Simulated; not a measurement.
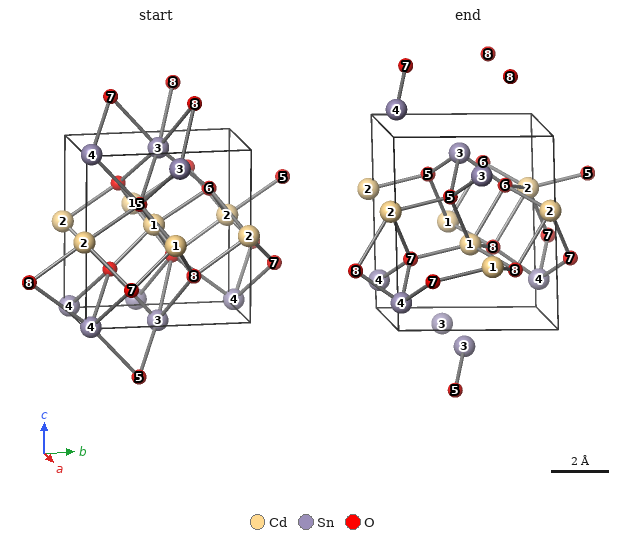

The structure of crystalline CdSnO2 (a generated structure, set up in P1) (coarse preliminary run) before (left) and after (right) a relaxation, at one scale.

The picture is a ball-and-stick view of the cell of the calculation, seen slightly off an axis.

These are results of DFT PBE, scalar-relativistic, plane waves, PAW, not measurements. (plane-wave cutoff 420 eV; k-point mesh 6 × 4 × 4; occupations gaussian; smearing width 0.2 eV; no spin polarisation; cell and atoms relaxed; force threshold 0.025 eV/Å; at most 60 steps)

**Describe what moved and what it gained.**

The run was cut off at its time limit before the relaxation converged, so the last structure is only a point on the way. Over 14 geometry steps the energy falls by 406 meV per atom. The largest force component goes from 2.3 to 0.23 eV/Å. Pressure: −2.35 GPa at the start and −0.14 GPa at the end. Cd1 moves most relative to the cell: 1.02 Å along [1 1 −3]. Largest moves by element: Cd 1.02 Å, Sn 1.00 Å, O 0.53 Å. The drawn cell changes as follows: a 3.486 → 3.460 Å (−0.8 %), b 5.945 → 5.766 Å (−3.0 %), c 6.279 → 7.012 Å (+11.7 %), α 90.5° → 93.8°, β 88.9° → 91.0°, γ 89.6° → 88.5°; the volume changes by +7.3 %. Near-neighbour distances that change, for instance: Sn4–O5 2.610 → 3.862 Å, Sn3–O7 2.660 → 3.861 Å, Sn3–O8 2.664 → 3.790 Å, Sn3–O8 (another image) 2.905 → 3.939 Å. Near contacts open: Cd1–O5 (2.37 → 3.12 Å). Among the angles between lasting bonds that change: O7–Cd1–O8 82.3° → 121.2°, O5–Cd2–O8 169.9° → 134.1°, O6–Cd1–O7 167.3° → 133.6°. The space group stays P1 (No. 1). Cost: 5.3 min on 1 thread of Intel(R) Xeon(R) 6975P-C (Granite Rapids) (shared host), peak memory 0.64 GiB.
